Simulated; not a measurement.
## Predicting a hybrid from its neighbours: CHF3 (trifluoromethane)

CHF3 has 5 atoms, charge 0, and is taken as a singlet. SMILES: `FC(F)F`. The coordinates come from a PBE0-D4/def2-TZVP relaxation.

The HOMO–LUMO gap y, in eV, basis def2-SVPD; a is the functional's share of exact exchange. Programs: an electronic-structure code.

```
functional  program     a  y (eV)
      BLYP  unnamed     0    9.66
    revPBE  unnamed     0    9.65
     B3LYP  unnamed   0.2   11.75
      PBE0  unnamed  0.25       ?
   r2SCAN0  unnamed  0.25   13.26
     BHLYP  unnamed   0.5   14.60
```

**Question.** Fit y = c + s·a to the known rows and predict PBE0.

**Answer.** 
1. Means of the 5 rows: a = 0.1900, y = 11.784.
2. Σ(Δa)² = 0.172, Σ(Δa·Δy) = 1.7702, so the slope is 1.7702/0.172 = 10.292.
3. Intercept: 11.784 − (10.292) × 0.1900 = 9.829. The largest residual of the fit is 0.86.
4. PBE0: 9.829 + (10.292) × 0.25 = 12.40 eV.

The run gave 12.34 eV, so the prediction is off by +0.06 eV, within the largest residual. Exact exchange lowers occupied levels and raises empty ones.

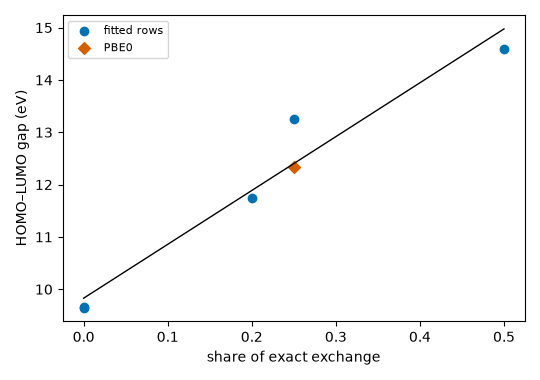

The fitted line, with the withheld row.

Timing: 6 timed runs behind this (inputs of 5 atoms) needed 4.5 to 9.3 s of wall time each (median 5.4 s), on one thread of Arm Neoverse V2. Launch command of the longest: `dft run molecule.yaml --threads 1 --pin off --max-ram 3480MiB --events-out events.jsonl --progress --plain --runs-dir runs`. The hosts were shared with other jobs. The program was a development build.
